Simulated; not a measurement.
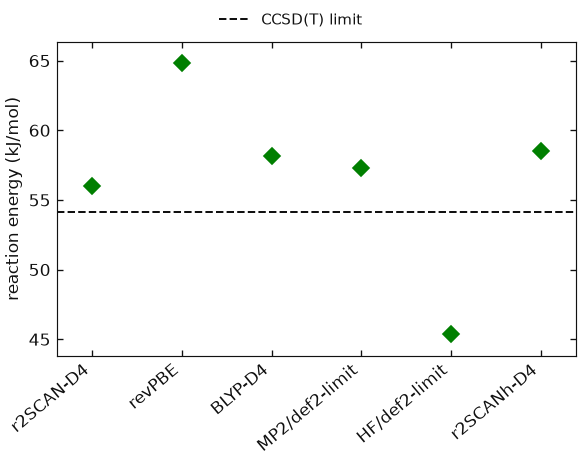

Electronic reaction energy of CH₆F₂GeOSn (C[O][Sn]([F])([F])[GeH3]) + CH₄O (CO) → C₂H₆F₂O₂Sn (C[O][Sn]([F])([F])[O]C) + GeH₄ ([GeH4]) (SMILES in brackets) at several levels (functionals in def2-TZVPP unless a basis is named), isolated molecules at PBE0-D4 triple-zeta geometries, minima by their frequencies, no zero-point or thermal terms. The line is frozen-core CCSD(T) at the basis limit (MP2 extrapolated from triple and quadruple zeta, plus CCSD(T) less MP2 in a smaller set). No dispersion term is added to revPBE. Core potentials past Kr.

Question: What do zero-point energy and temperature add?

Answer: Zero-point change −9.1 kJ/mol; at 298.15 K and 1 bar the CCSD(T) limit plus thermal terms gives an enthalpy of reaction of 44.5 and a free energy of 53.8 kJ/mol (harmonic PBE0-D4 modes, ideal gas).

Question: What range do the values span, the line included?

Answer: From 45.4 kJ/mol (HF/def2-limit) to 64.8 kJ/mol (revPBE).

Caveats: no scalar relativity up to krypton; outer-core shells are correlated without core-valence functions, which makes the correlated values less sure; spin-orbit coupling is left out, and with Sn it can shift these values; one conformer of each flexible molecule.
